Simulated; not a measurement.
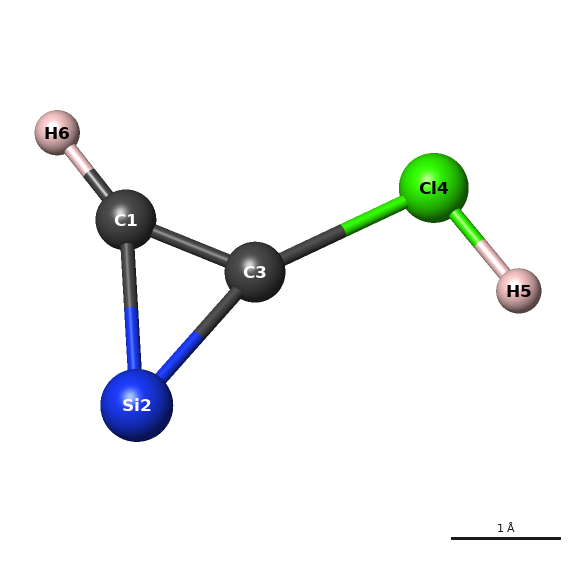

State: charge +1, singlet. The geometry was computed by an optimisation with PBE0-D4/def2-TZVP. No frequency run is at hand to confirm it as a minimum.

Q: What is the geometry at Cl4?

A: Cl4 has 2 neighbours (C3 at 1.92, H5 at 1.30 Å); the arrangement is bent.

Q: What is the dihedral angle C1–Si2–C3–Cl4?

A: 180° in size, that is anti.

The PBE0-D4/def2-TZVP run behind this (6 atoms in its input) took 51 s on 2 threads of Arm Neoverse V2. The host was shared with other jobs. The program was a development build.
